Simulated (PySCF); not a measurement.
# Excited-state calculation of C6H4F2

- system: C6H4F2 (metadifluorobenzene), SMILES Fc1cccc(F)c1
- method: TDDFT PBE0/def2-TZVP, vertical, gas phase, core orbitals frozen in the response (PySCF 2.14.0)

The geometry comes from this level: PBE0-D3(BJ)/def2-SVP.

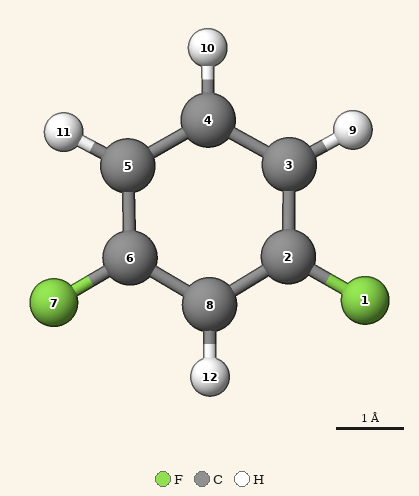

The structure (ball-and-stick view, seen on its broad side; atoms are numbered from 1 in the order of the input). Bond lengths as drawn: C–C 1.39 Å, C–F 1.33 Å and C–H 1.09 Å.

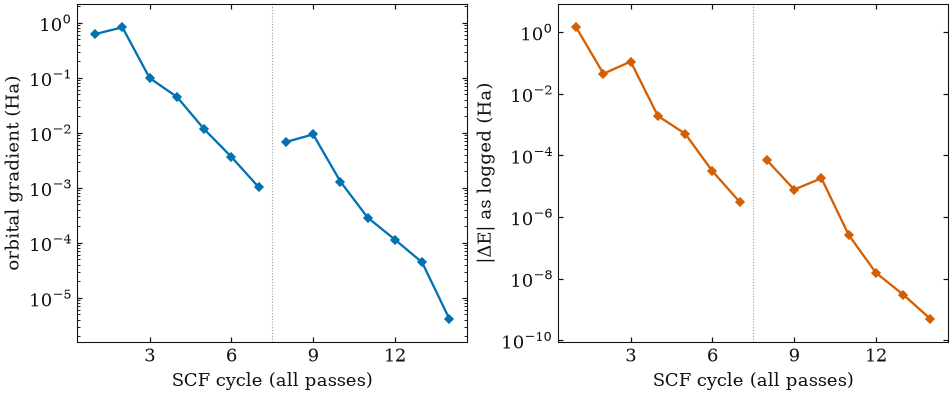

Convergence of the self-consistent field: orbital gradient and size of the energy change against the SCF cycle. The dotted line marks the change from a coarse to the final integration grid. The first 7 cycles use a coarse grid, the final grid takes over at cycle 8, and the field converges after 14 cycles in all.

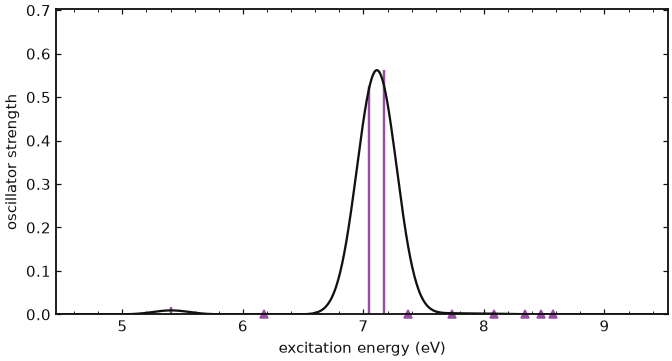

Computed excitations as sticks (degenerate states added up, dark ones marked on the axis), with a Gaussian envelope of 0.35 eV full width at half maximum, scaled to the tallest. Of the 10 states the lowest lies at 5.41 eV (f = 0.016); the strongest line is at 7.17 eV, or 173 nm (f = 0.562).

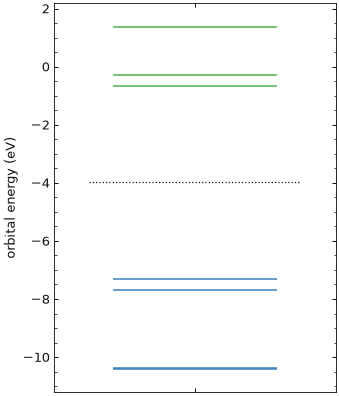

Orbital energies near the frontier; the dotted line parts filled from empty levels, and levels within 0.02 eV of each other stand side by side. Highest filled −7.31 eV, lowest empty −0.65 eV, 6.66 eV apart.

The input and output of the run follow.

**Input**
```
{"job": {"kind": "uv", "xc": "PBE0", "basis": "def2-TZVP"}, "charge": 0, "multiplicity": 1}
F     -1.686007    -1.999592    -0.227673
C     -0.873486    -0.952888    -0.113989
C      0.496588    -1.163657    -0.004636
C      1.332801    -0.055196     0.115401
C      0.815262     1.238431     0.124995
C     -0.560564     1.402526     0.010874
F     -1.069284     2.630879     0.015283
C     -1.426860     0.322165    -0.108659
H      0.884922    -2.182758    -0.014311
H      2.411321    -0.202687     0.202914
H      1.453950     2.117667     0.217445
H     -2.503483     0.469717    -0.195751
```

The first line tells a small driver script what to run in PySCF; the rest is the geometry in Å.

**The program's output**
```
coarse grid: 11168 points
cycle   1  E = -430.3704684897  dE =  1.436e+00  |g| = 6.275e-01  |ddm| = 7.394e+00
cycle   2  E = -430.3255828641  dE =  4.489e-02  |g| = 8.307e-01  |ddm| = 2.117e+00
cycle   3  E = -430.4369349301  dE = -1.114e-01  |g| = 9.944e-02  |ddm| = 1.293e+00
cycle   4  E = -430.4388467841  dE = -1.912e-03  |g| = 4.528e-02  |ddm| = 1.071e-01
cycle   5  E = -430.4393534500  dE = -5.067e-04  |g| = 1.170e-02  |ddm| = 3.771e-02
cycle   6  E = -430.4393843638  dE = -3.091e-05  |g| = 3.667e-03  |ddm| = 1.061e-02
cycle   7  E = -430.4393874719  dE = -3.108e-06  |g| = 1.032e-03  |ddm| = 5.081e-03
final grid: 111944 points
cycle   8  E = -430.4307586635  dE = -7.036e-05  |g| = 6.847e-03  |ddm| = 7.682e-02
cycle   9  E = -430.4307508686  dE =  7.795e-06  |g| = 9.397e-03  |ddm| = 1.199e-02
cycle  10  E = -430.4307690574  dE = -1.819e-05  |g| = 1.306e-03  |ddm| = 1.110e-02
cycle  11  E = -430.4307693229  dE = -2.655e-07  |g| = 2.892e-04  |ddm| = 2.781e-03
cycle  12  E = -430.4307693385  dE = -1.559e-08  |g| = 1.151e-04  |ddm| = 4.352e-04
cycle  13  E = -430.4307693415  dE = -3.066e-09  |g| = 4.417e-05  |ddm| = 1.169e-04
cycle  14  E = -430.4307693420  dE = -4.970e-10  |g| = 4.151e-06  |ddm| = 3.293e-05
converged SCF energy = -430.4307693420

Static polarisability (au): isotropic 65.673, principal 38.462 77.985 80.572

Singlet excitations
state   eV       nm        f      main configurations
  1   5.4055    229.4   0.01639   H->L 0.69, H-1->L+1 0.31
  2   6.1765    200.7   0.00001   H-1->L 0.50, H->L+1 0.49
  3   7.0463    176.0   0.52662   H->L+1 0.49, H-1->L 0.47
  4   7.1717    172.9   0.56205   H-1->L+1 0.67, H->L 0.29
  5   7.3682    168.3   0.00003   H->L+2 0.98
  6   7.7364    160.3   0.00411   H-1->L+2 0.97
  7   8.0795    153.5   0.00271   H-2->L 0.98
  8   8.3424    148.6   0.00000   H-2->L+1 0.90, H-4->L 0.08
  9   8.4703    146.4   0.00000   H->L+4 0.94
 10   8.5743    144.6   0.00000   H-4->L 0.84

Triplet excitations (Tamm-Dancoff, eV): 4.1214 4.5269 4.7741 5.3474
```

**Results in brief**

```csv
quantity,value
outcome,converged
total energy,−430.430769 hartree
HOMO,−7.31 eV
LUMO,−0.65 eV
dipole moment,1.37 D
mean polarisability,65.67 a.u.
lowest singlet excitation,5.41 eV
hardware,"1 CPU thread, shared host"
wall time,62 s
peak memory,0.98 GiB
```
